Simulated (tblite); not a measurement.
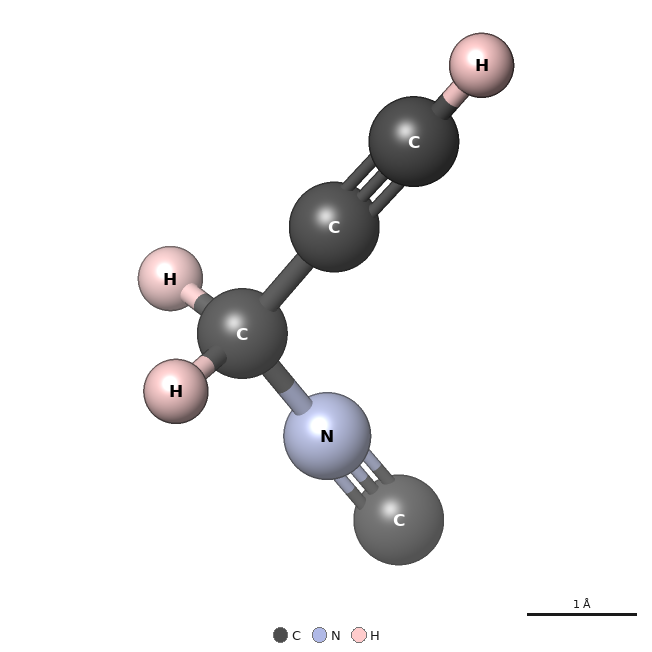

Atoms fade into the background with distance from the viewer. Computed geometry: GFN2-xTB optimisation. A GFN2-xTB frequency run at this geometry shows a minimum. Masses are those of the most abundant isotopes; constants are for the rigid equilibrium geometry.

What kind of rotor is it, and what are its rotational constants in MHz?

An asymmetric top (Cs): A = 19158, B = 3245, C = 2825 MHz. Ray's parameter κ is −0.95, close to the prolate limit.
